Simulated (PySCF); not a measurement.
C3H8OSSi2 (SMILES S=C1C[SiH2]C[SiH2]O1)

```xyz
15

S    -1.8295   -2.2586    1.4350
C    -0.8467   -1.4498    0.4176
C    -1.3430   -0.5074   -0.6008
Si   -0.8226    1.2723   -0.0844
C     1.0619    1.1852    0.1966
Si    1.6931   -0.6084    0.0514
O     0.4672   -1.5889    0.5353
H    -2.4216   -0.6003   -0.6953
H    -0.8781   -0.7264   -1.5635
H    -1.5378    1.6309    1.1406
H    -1.1704    2.1619   -1.1957
H     1.2968    1.5719    1.1875
H     1.5852    1.8307   -0.5048
H     2.7270   -0.9826    1.0009
H     2.0140   -0.9224   -1.3423
```

Geometry: GFN2-xTB.

These are results of B3LYP/def2-SVPD, SCF density, gas phase in PySCF, not measurements.

Predict the electron density and electron localisation function between the atoms.

C–Si (1.91 Å): the density is about 0.91 e/Å³ at the midpoint; the ELF peaks at about 0.95 between the atoms (a covalent bond).
C–H (1.09 Å): ρ at the midpoint is about 2 e/Å³; the ELF climbs to about 1 towards the hydrogen, as it does in any bond to H: an ordinary covalent bond to hydrogen.

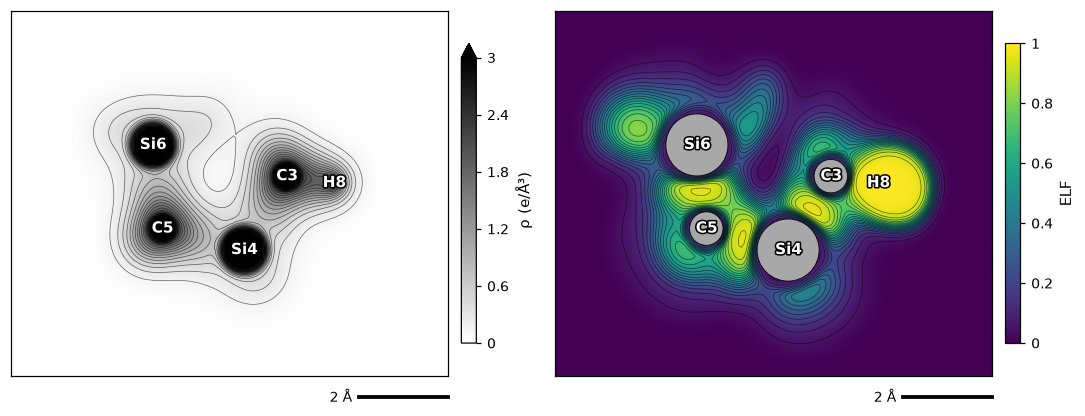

Computed electron density and electron localisation function on the plane of atoms C3, Si4 and C5, in this order. Grey discs cover the atomic cores in the ELF map. 

Timing: the TDDFT B3LYP/def2-SVPD run behind this (15 atoms in its input) needed 86 s (wall time) on one thread of Arm Neoverse N1, with a peak memory of 0.88 GiB. The host was shared, so the time is rough.
